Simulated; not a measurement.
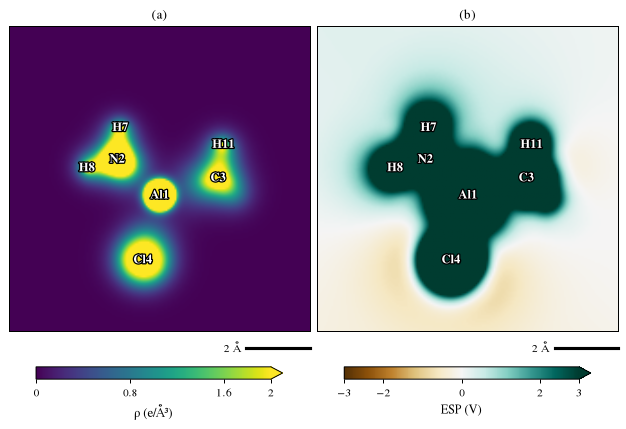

The picture shows: CH5AlClN···H2. (a) electron density; (b) electrostatic potential on the plane of atoms N2, Al1 and Cl4.

The reactant side of a reaction path; geometry: PBE0-D4/def2-TZVP.

Method: RKS PBE0-D4/def2-TZVPP.

The calculation's input:

```
crystal:
  periodic: [false, false, false]
  atoms:
    - {symbol: Al, position_ang: [-0.020813, 0.646961, 0.142484]}
    - {symbol: N, position_ang: [1.715232, 0.567684, 0.435226]}
    - {symbol: C, position_ang: [-0.890769, -0.192877, -1.370401]}
    - {symbol: Cl, position_ang: [-1.118859, 1.859580, 1.474310]}
    - {symbol: H, position_ang: [-0.142314, -1.512558, 1.635301]}
    - {symbol: H, position_ang: [-0.883420, -1.408123, 1.683125]}
    - {symbol: H, position_ang: [2.374517, 0.072191, -0.141985]}
    - {symbol: H, position_ang: [2.189622, 1.039538, 1.187467]}
    - {symbol: H, position_ang: [-1.843524, -0.642248, -1.078315]}
    - {symbol: H, position_ang: [-1.110255, 0.543034, -2.149785]}
    - {symbol: H, position_ang: [-0.269315, -0.973282, -1.817328]}
basis:
  gaussian: {orbitals: def2-TZVPP}
hamiltonian: {xc: pbe0, dispersion: d4}
output: {orbitals: {seedname: orbitals}}
```

Launched as:

```sh
dft run in.yaml --threads 4 --pin off --events-out ev --progress --plain --max-ram 9574MiB
```

Question: What do the fields say about this system?

Answer:
- The section cuts through Al, N, C, Cl and H sites.
- Al–N (1.76 Å): the density is about 0.89 e/Å³ at the midpoint.
- C–Al (1.94 Å): the density is about 0.74 e/Å³ at the midpoint.
- Al–Cl (2.11 Å): ρ is about 0.72 e/Å³ halfway.
- N–H (1.01 Å): the density is about 2.9 e/Å³ at the midpoint.
- C–H (1.09 Å): ρ at the midpoint is about 1.9 e/Å³.
- Outside the dense part of the complex the potential is most negative (−0.8 V) near Cl4.

A run of the PBE0-D4/def2-TZVPP calculation behind this (11 atoms in its input) took 2.8 s of wall time on 4 threads of Arm Neoverse V1. The host was shared, and the program was a development build.
